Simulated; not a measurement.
## Electronic structure of H$_{4}$OSi$_{2}$···CH$_{4}$O in real space

```csv
atom,x (Å),y (Å),z (Å)
Si,-1.6216,0.9573,0.5239
O,1.2340,-0.1198,0.1968
C,1.4726,-1.3157,0.8911
O,-0.7805,1.4393,1.7270
H,1.1260,0.5906,0.8470
H,-3.0766,0.6039,0.7127
Si,-0.8258,0.7379,-1.6743
H,1.4621,-2.1404,0.1628
H,0.7041,-1.5285,1.6580
H,2.4608,-1.3206,1.3894
H,-0.6718,-0.7121,-1.9966
H,0.4220,1.5214,-1.8738
H,-1.9052,1.2865,-2.5641
```

These are results of RKS PBE0-D4/def2-SVP, not measurements.

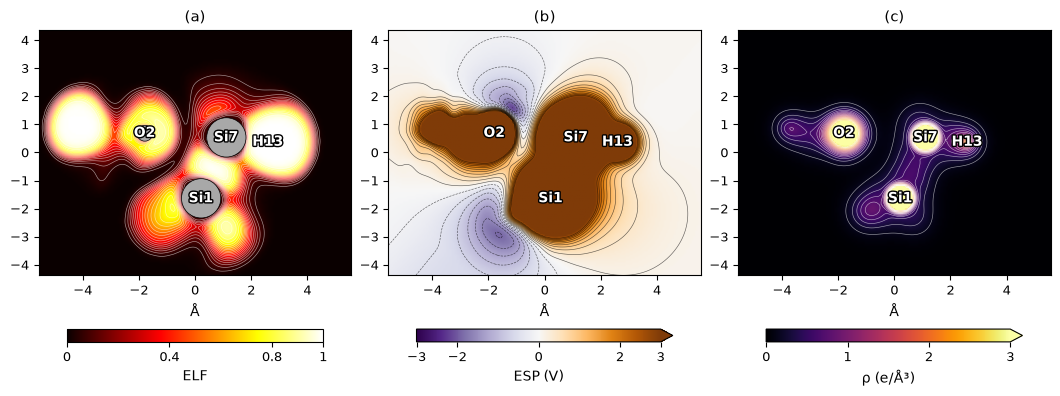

Figure 1. (a) ELF; (b) molecular electrostatic potential; (c) total electron density on the plane of atoms Si1, Si7 and H13. Grey discs cover the atomic cores in the ELF map.

Read the bonding off the picture.

Answer.
- The section cuts through Si, O and H sites.
- Si7···O2 (2.91 Å): the density falls to about 0.09 e/Å³ on the way; the ELF dips to about 0.05 between them.
- Si–Si (2.35 Å): the density is about 0.64 e/Å³ at the midpoint; the ELF peaks at about 1 between the atoms, as expected for a covalent bond.
- Si–H (1.50 Å): the density is about 0.75 e/Å³ at the midpoint; the ELF climbs to about 1 towards the hydrogen, as it does in any bond to H.
- Outside the dense part of the complex the potential is most negative (−2.1 V) near O2.

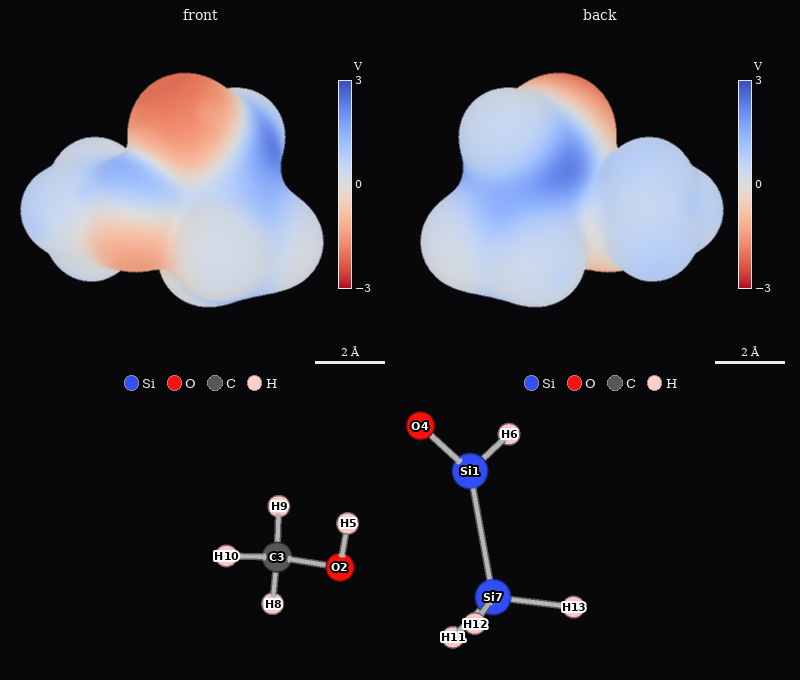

Figure 2. The molecular electrostatic potential painted on the density surface at 0.002 e/bohr³, seen from the front and from behind; the colour scale runs from red (negative) to blue (positive). The bare structure is drawn below in the same view.

Which sites attract a positive test charge, and which a negative one?

Answer. A positive charge is drawn to the negative regions and a negative charge to the positive ones. The most negative region (about −2.0 V) lies over O4, the most positive (about +2.2 V) over Si1. O4 is a likely acceptor of a hydrogen bond.

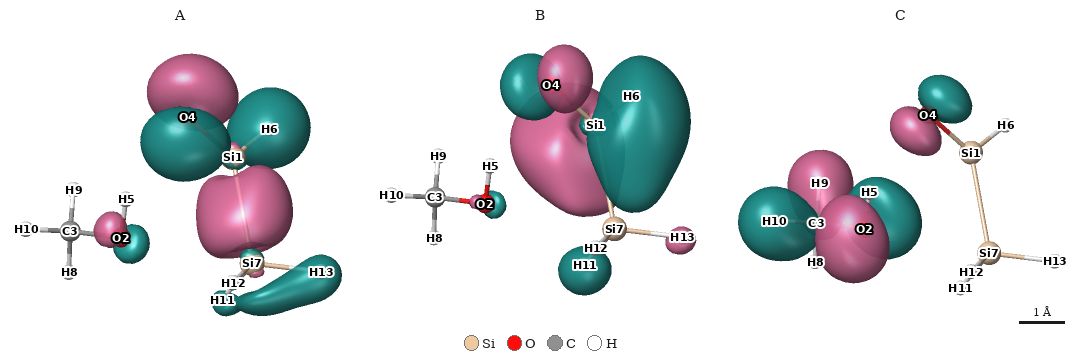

Figure 3. Three frontier orbitals at ±0.1 Å⁻³ᐟ² (teal and pink are the two phases), in no order.

Which picture is the HOMO−1, the HOMO and the LUMO?

Answer. C is the HOMO−1 (−7.93 eV). By Hirshfeld shares it lies mainly on O2 (about 60 %), C3 (about 10 %), O4 (about 10 %), H10 (about 5 %) and H9 (about 5 %). A is the HOMO (−7.58 eV). By Hirshfeld shares it lies mainly on O4 (about 50 %), Si1 (about 20 %), Si7 (about 15 %) and H6 (about 10 %). B is the LUMO (−2.11 eV). Its weight (Hirshfeld) is mainly on Si1 (about 60 %) and O4 (about 20 %).

What is the HOMO–LUMO gap?

Answer. 5.47 eV between the orbital energies.

Timing: the PBE0-D4/def2-SVP relaxation behind this (13 atoms in its input) took 40 s on 2 threads of AMD EPYC 9R14 (Zen 4), with a peak memory of 0.3 GiB. The command was `dft run input.yaml --threads 2 --pin off --max-ram 3072MiB --backend cpu --events-out ev --progress --plain --runs-dir out`. The host was shared with other jobs. The program was a development build.
